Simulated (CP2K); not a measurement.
# revPBE-D3(BJ)/TZV2P-MOLOPT-PBE-GTH (core potential) run of CH7NOSi (SMILES CO[SiH2]N)

What is the energy change on altering one bond length of CH7NOSi at revPBE-D3(BJ)/TZV2P-MOLOPT-PBE-GTH (core potential)? 

Program for the calculation: CP2K 2026.2.

## 1. Starting point

The species is CH7NOSi (11 atoms), meant as a singlet with charge 0. As SMILES, `CO[SiH2]N`. The coordinates come from a PBE0-D4/def2-TZVP relaxation. This is one conformer, not always the lowest.

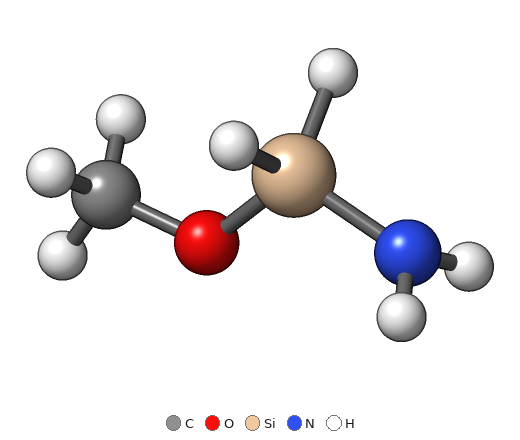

The structure, seen from a chosen angle (carbon grey, oxygen red, silicon light orange, nitrogen blue, hydrogen white).

## 2. The energy at revPBE-D3(BJ)/TZV2P-MOLOPT-PBE-GTH (core potential)

job.inp reads:

```
&GLOBAL
  PROJECT job
  RUN_TYPE ENERGY
  PRINT_LEVEL MEDIUM
&END

&FORCE_EVAL
  METHOD QS
  &DFT
    BASIS_SET_FILE_NAME BASIS_MOLOPT_UZH
    POTENTIAL_FILE_NAME POTENTIAL_UZH
    CHARGE 0
    MULTIPLICITY 1
    &QS
      METHOD GPW
      EPS_DEFAULT 1.0E-10
    &END
    &MGRID
      CUTOFF 400
      REL_CUTOFF 50
      NGRIDS 4
    &END
    &POISSON
      PERIODIC NONE
      POISSON_SOLVER MULTIPOLE
    &END
    &SCF
      SCF_GUESS ATOMIC
      EPS_SCF 1.0E-06
      MAX_SCF 150
      ADDED_MOS 3
      &DIAGONALIZATION
        ALGORITHM STANDARD
      &END
      &MIXING
        METHOD BROYDEN_MIXING
        ALPHA 0.3
        NBUFFER 8
      &END
    &END
    &XC
      &XC_FUNCTIONAL
        &PBE
          PARAMETRIZATION REVPBE
        &END
      &END
      &VDW_POTENTIAL
        POTENTIAL_TYPE PAIR_POTENTIAL
        &PAIR_POTENTIAL
          TYPE DFTD3(BJ)
          PARAMETER_FILE_NAME dftd3.dat
          REFERENCE_FUNCTIONAL revPBE
          R_CUTOFF 15
        &END
      &END
    &END
    &PRINT
      &MOMENTS
        PERIODIC F
        REFERENCE COM
        MAX_MOMENT 1
      &END
      &MO ON
        ENERGIES T
        OCCUPATION_NUMBERS T
        NDIGITS 6
        &EACH
          QS_SCF 0
        &END
        ADD_LAST NUMERIC
      &END
      &HIRSHFELD OFF
      &END
    &END
  &END
  &SUBSYS
    &CELL
      ABC [angstrom] 10.4 12 10.5
      PERIODIC NONE
    &END
    &COORD
      C      4.358150     7.891000     5.922500
      O      4.402850     6.687800     5.195200
      Si     5.547250     5.536400     5.476600
      N      5.358150     4.172200     4.478600
      H      5.271850     8.482000     5.784600
      H      3.511950     8.480300     5.564700
      H      4.222750     7.710900     6.996100
      H      5.435350     5.099200     6.894600
      H      6.888050     6.124100     5.210200
      H      4.610050     3.518000     4.639000
      H      5.607050     4.211100     3.503900
    &END
    &KIND C
      BASIS_SET TZV2P-MOLOPT-PBE-GTH-q4
      POTENTIAL GTH-PBE-q4
    &END
    &KIND O
      BASIS_SET TZV2P-MOLOPT-PBE-GTH-q6
      POTENTIAL GTH-PBE-q6
    &END
    &KIND Si
      BASIS_SET TZV2P-MOLOPT-PBE-GTH-q4
      POTENTIAL GTH-PBE-q4
    &END
    &KIND N
      BASIS_SET TZV2P-MOLOPT-PBE-GTH-q5
      POTENTIAL GTH-PBE-q5
    &END
    &KIND H
      BASIS_SET TZV2P-MOLOPT-PBE-GTH-q1
      POTENTIAL GTH-PBE-q1
    &END
  &END
&END
```

Launch:

```bash
$ OMP_NUM_THREADS=1 cp2k.psmp -i job.inp -o job.out
```

Log:

```text
CP2K| version string:                                       CP2K version 2026.2
[...]
 GLOBAL| Method name                                                        CP2K
[...]
 GLOBAL| Run type                                                         ENERGY
[...]
 DFT| Spin restricted Kohn-Sham (RKS) calculation                            RKS
 DFT| Multiplicity                                                             1
[...]
 DFT| Charge                                                                   0
[...]
 FUNCTIONAL| PBE:
[...]
 QS| Method:                                                                 GPW
[...]
 QS| Density cutoff [a.u.]:                                                200.0
[...]
 QS| Relative density cutoff [a.u.]:                                        25.0
[...]
                             - Atoms:                                         11
[...]
                             - Spherical basis functions:                    214
[...]
 Number of electrons:                                                         26
[...]
     1 NoMix/Diag. 0.30E+00    1.4     0.81743787       -39.3553564791 -3.94E+01
[...]
    25 Broy./Diag. 0.30E+00    1.7     0.00000074       -39.8745188615  5.81E-07
  *** SCF run converged in    25 steps ***
[...]
  Overlap energy of the core charge distribution:               0.00000110306212
  Self energy of the core charge distribution:                -99.82341472557522
  Core Hamiltonian energy:                                     29.40619866094863
  Hartree energy:                                              42.23973143305869
  Exchange-correlation energy:                                -11.67937051421320
  Dispersion energy:                                           -0.01766481879428
  Total energy:                                               -39.87451886151326
[...]
                     Mulliken Population Analysis
 #  Atom  Element  Kind  Atomic population                           Net charge
       1     C        1          3.632469                              0.367531
       2     O        2          6.540586                             -0.540586
       3     Si       3          3.432151                              0.567849
       4     N        4          5.247010                             -0.247010
       5     H        5          1.028701                             -0.028701
       6     H        5          0.983406                              0.016594
       7     H        5          1.030086                             -0.030086
       8     H        5          1.108179                             -0.108179
       9     H        5          1.107814                             -0.107814
      10     H        5          0.944903                              0.055097
      11     H        5          0.944696                              0.055304
 # Total charge                             26.000000                 -0.000000
[...]
  Dipole moment [Debye]
    X= -0.4044292E+00 Y=  0.4134113E-01 Z= -0.3043014E+00  Total=      0.5078104
 ENERGY| Total FORCE_EVAL ( QS ) energy [hartree]            -39.874518861513259
[...]
```

It took 44 s on 1 thread of Arm Neoverse V2, shared host; peak memory 1.7 GiB.

## 3. The distorted shape at the same level

calc.inp reads:

```
&GLOBAL
  PROJECT_NAME calc
  RUN_TYPE ENERGY
  PRINT_LEVEL MEDIUM
&END GLOBAL
&FORCE_EVAL
  METHOD Quickstep
  &DFT
    BASIS_SET_FILE_NAME BASIS_MOLOPT_UZH
    POTENTIAL_FILE_NAME POTENTIAL_UZH
    ! Quickstep
    &QS
      METHOD GPW
      EPS_DEFAULT 1.0E-10
    &END QS
    ! plane-wave cutoff in Ry
    &MGRID
      CUTOFF 400
      REL_CUTOFF 50
      NGRIDS 4
    &END MGRID
    ! cluster boundary conditions
    &POISSON
      PERIODIC NONE
      POISSON_SOLVER MULTIPOLE
    &END POISSON
    &SCF
      SCF_GUESS ATOMIC
      EPS_SCF 1.0E-06
      MAX_SCF 100
      ADDED_MOS 5
      &DIAGONALIZATION
        ALGORITHM STANDARD
      &END DIAGONALIZATION
      &MIXING
        METHOD BROYDEN_MIXING
        ALPHA 0.3
        NBUFFER 4
      &END MIXING
    &END SCF
    &XC
      &XC_FUNCTIONAL
        &PBE
          PARAMETRIZATION REVPBE
        &END PBE
      &END XC_FUNCTIONAL
      &VDW_POTENTIAL
        POTENTIAL_TYPE PAIR_POTENTIAL
        &PAIR_POTENTIAL
          TYPE DFTD3(BJ)
          PARAMETER_FILE_NAME dftd3.dat
          REFERENCE_FUNCTIONAL revPBE
          R_CUTOFF 15
        &END PAIR_POTENTIAL
      &END VDW_POTENTIAL
    &END XC
    ! extra output
    &PRINT
      &MOMENTS
        PERIODIC F
        REFERENCE COM
        MAX_MOMENT 1
      &END MOMENTS
      &MO ON
        ENERGIES T
        OCCUPATION_NUMBERS T
        NDIGITS 6
        &EACH
          QS_SCF 0
        &END EACH
        ADD_LAST NUMERIC
      &END MO
      &HIRSHFELD OFF
      &END HIRSHFELD
    &END PRINT
  &END DFT
  &SUBSYS
    &CELL
      ABC 10.4 12 11
      PERIODIC NONE
    &END CELL
    &COORD
      C     -0.779751     1.692450     0.987555
      O     -0.735051     0.489250     0.260255
      Si     0.409349    -0.662150     0.541655
      N      0.220249    -2.026350    -0.456345
      H      0.133949     2.283450     0.849655
      H     -1.625951     2.281750     0.629755
      H     -0.915151     1.512350     2.061155
      H      0.297449    -1.099350     1.959655
      H      1.750149    -0.074450     0.275255
      H     -0.527851    -2.680550    -0.295945
      H      0.593600    -1.968000    -1.918400
    &END COORD
    &TOPOLOGY
      &CENTER_COORDINATES
      &END CENTER_COORDINATES
    &END TOPOLOGY
    &KIND C
      BASIS_SET TZV2P-MOLOPT-PBE-GTH-q4
      POTENTIAL GTH-PBE-q4
    &END KIND
    &KIND O
      BASIS_SET TZV2P-MOLOPT-PBE-GTH-q6
      POTENTIAL GTH-PBE-q6
    &END KIND
    &KIND Si
      BASIS_SET TZV2P-MOLOPT-PBE-GTH-q4
      POTENTIAL GTH-PBE-q4
    &END KIND
    &KIND N
      BASIS_SET TZV2P-MOLOPT-PBE-GTH-q5
      POTENTIAL GTH-PBE-q5
    &END KIND
    &KIND H
      BASIS_SET TZV2P-MOLOPT-PBE-GTH-q1
      POTENTIAL GTH-PBE-q1
    &END KIND
  &END SUBSYS
&END FORCE_EVAL
```

Launch:

```bash
$ OMP_NUM_THREADS=1 cp2k.psmp -i calc.inp > calc.out 2>&1
```

Log, cut to the lines that bear on the results:

```text
CP2K| version string:                                       CP2K version 2026.2
[...]
 GLOBAL| Method name                                                        CP2K
[...]
 GLOBAL| Run type                                                         ENERGY
[...]
 DFT| Spin restricted Kohn-Sham (RKS) calculation                            RKS
 DFT| Multiplicity                                                             1
[...]
 DFT| Charge                                                                   0
[...]
 FUNCTIONAL| PBE:
[...]
 QS| Method:                                                                 GPW
[...]
 QS| Density cutoff [a.u.]:                                                200.0
[...]
 QS| Relative density cutoff [a.u.]:                                        25.0
[...]
                             - Atoms:                                         11
[...]
                             - Spherical basis functions:                    214
[...]
 Number of electrons:                                                         26
[...]
     1 NoMix/Diag. 0.30E+00    1.6     0.81731549       -39.2675117530 -3.93E+01
[...]
    29 Broy./Diag. 0.30E+00    2.0     0.00000032       -39.7950500621 -1.31E-06
  *** SCF run converged in    29 steps ***
[...]
  Overlap energy of the core charge distribution:               0.00000098728230
  Self energy of the core charge distribution:                -99.82341472557522
  Core Hamiltonian energy:                                     29.03922880890282
  Hartree energy:                                              42.54550908255006
  Exchange-correlation energy:                                -11.53770869453528
  Dispersion energy:                                           -0.01866552071647
  Total energy:                                               -39.79505006209178
[...]
                     Mulliken Population Analysis
 #  Atom  Element  Kind  Atomic population                           Net charge
       1     C        1          3.633281                              0.366719
       2     O        2          6.538290                             -0.538290
       3     Si       3          3.443364                              0.556636
[...]
  Dipole moment [Debye]
    X= -0.3354709E+00 Y=  0.8644313E-01 Z= -0.3694368E+00  Total=      0.5064550
 ENERGY| Total FORCE_EVAL ( QS ) energy [hartree]            -39.795050062091775
[...]
```

Wall time 58 s (1 thread of Arm Neoverse V2, shared host); peak memory 1.5 GiB.

## 4. Results

Level: revPBE-D3(BJ)/TZV2P-MOLOPT-PBE-GTH (core potential).

| quantity | value |
| --- | --- |
| first shape: total energy | -39.87452 Eh |
| first shape: dipole moment | 0.51 D |
| first shape: HOMO energy | -6.30 eV |
| first shape: LUMO energy | -0.09 eV |
| first shape: HOMO–LUMO gap | 6.21 eV |
| first shape: dispersion energy | -46.38 kJ/mol |
| distorted shape: total energy | -39.79505 Eh |
| distorted shape: dipole moment | 0.51 D |
| distorted shape: HOMO energy | -6.15 eV |
| distorted shape: LUMO energy | -2.48 eV |
| distorted shape: HOMO–LUMO gap | 3.67 eV |
| distorted shape: dispersion energy | -49.01 kJ/mol |
| energy change with the N4–H11 bond stretched from 1.007 to 1.510 Å | 2.162 eV |

One bond (distorted shape) is far stretched, which a spin-restricted single reference describes badly; a broken-symmetry solution may lie lower. With the N4–H11 bond stretched from 1.007 to 1.510 Å the energy rises by 2.16 eV (209 kJ/mol). The first shape isn't relaxed at this level, so the change isn't measured from a minimum. A restricted reference can't describe the breaking bond well at this length.
